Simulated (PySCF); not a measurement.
**C2HGaS: density, localisation and related maps**

The calculation's input:

```
# C2HGaS
import pyscf.grad
from pyscf import gto, dft

system = gto.Mole()
system.atom = 'start.xyz'
system.max_memory = 3720
system.verbose = 3
system.basis = 'def2-tzvpd'
system.build()

myscf = dft.RKS(system, xc='pbe0')
myscf = myscf.density_fit(auxbasis='def2-universal-jkfit')
myscf.grids.level = 3
myscf.max_cycle = 100
myscf.conv_tol = 1e-09
myscf.kernel()
if not myscf.converged:
    myscf = myscf.newton().run(myscf.mo_coeff, myscf.mo_occ)

energy = myscf.e_tot
print('E(%s) = %.9f' % ('PBE0', energy))
grad = myscf.Gradients().kernel()
dip = myscf.dip_moment()
pop, q = myscf.mulliken_pop()
```

Command:

```sh
OMP_NUM_THREADS=2 python job.py
```

Geometry: PBE0-D3(BJ)/def2-SVP.

Method: Gaussian-basis quantum chemistry of an isolated molecule with PySCF, energy and nuclear gradient, functional PBE0 (PySCF 2.14.0).

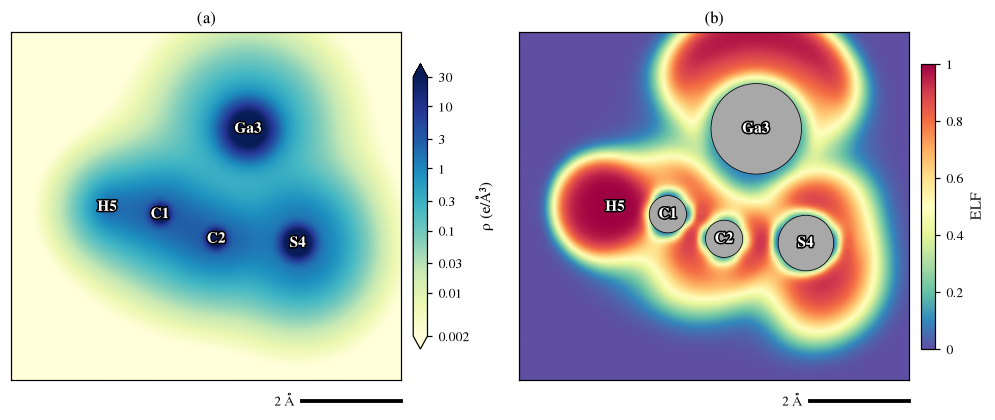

Figure 1. (a) total electron density; (b) ELF on the molecular plane. Grey discs cover the atomic cores in the ELF map.

### Describe what can be read from this map.

Atoms in the plane: C, Ga, S and H.
C–C (1.24 Å): ρ is about 2.6 e/Å³ halfway; the ELF peaks at about 0.85 between the atoms (a short, multiple covalent bond).
C–S (1.66 Å): ρ at the midpoint is about 1.5 e/Å³; the ELF peaks at about 0.90 between the atoms (a covalent bond).
C–Ga (2.32 Å): ρ is about 0.32 e/Å³ halfway; the ELF peaks at about 0.60 in the valence shell of C, 0.7 Å from its nucleus, and is about 0.20 at the midpoint.
Ga–S (2.52 Å): the density is about 0.39 e/Å³ at the midpoint; the ELF peaks at about 0.75 in the valence shell of S, 0.9 Å from its nucleus, and is about 0.50 at the midpoint.
C–H (1.08 Å): the density is about 2.1 e/Å³ at the midpoint; the ELF climbs to about 1 towards the hydrogen, as it does in any bond to H: a covalent bond by its length.
The ELF also peaks beside S4, away from the bonds: lone-pair regions.

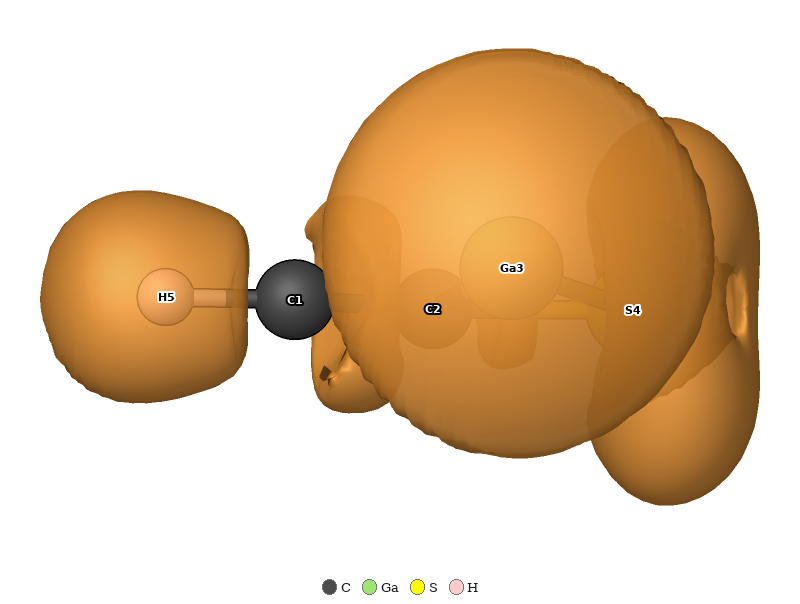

Figure 2. Isosurface of the electron localisation function at 0.8 (orange), seen from one side. Only the valence region is drawn (cores and ρ < 0.01 e/Å³ removed).

### What do the ELF domains correspond to?

The ELF exceeds this value in one region between bonded C–C atoms (shared pairs), one region between bonded C–S atoms (shared pairs), one region around a hydrogen nucleus, one lobe on Ga, pointing away from the bonds (lone pairs) and one region wrapped around S (its valence shell).

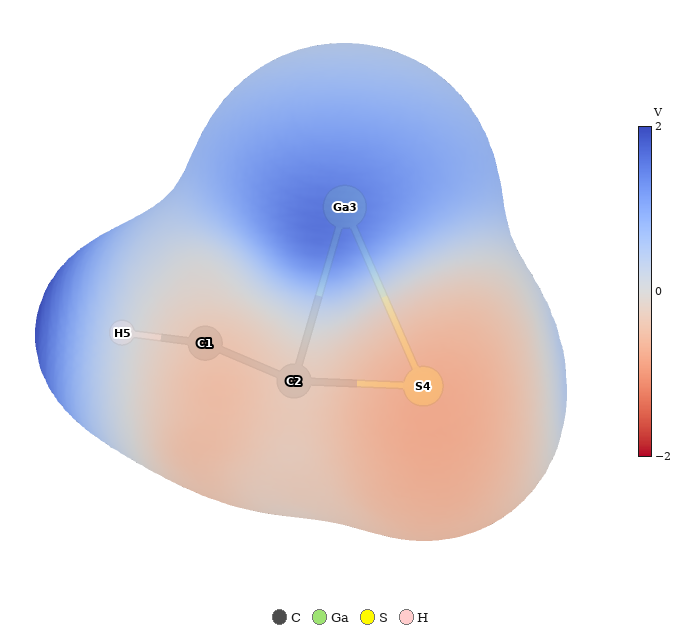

Figure 3. The electrostatic potential painted on the density surface at 0.002 e/bohr³, seen across its widest extent; red is negative and blue positive.

### Describe the electrostatic potential map.

The most negative region (about −0.8 V, or −18 kcal/mol for a unit charge) lies over S4, the most positive (about +1.9 V, or +44 kcal/mol for a unit charge) over H5.

### What dipole moment does the calculation give?

Its dipole moment is 2.32 D.

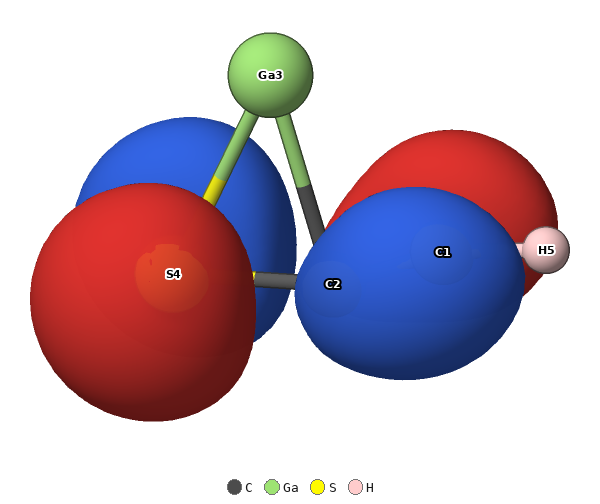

Figure 4. The HOMO at ±0.1 Å⁻³ᐟ² (red and blue are the two phases), seen at an oblique angle.

### What is the character of this orbital?

It lies mainly on S4 (about 55 %), C1 (about 25 %) and C2 (about 10 %); it changes sign across the molecular plane (π type); π-bonding across C1–C2. Its energy is −6.64 eV.

The PySCF run behind this (5 atoms in its input) took 18 s of wall time on 2 threads of Arm Neoverse V1. The host was shared, so the time is rough.
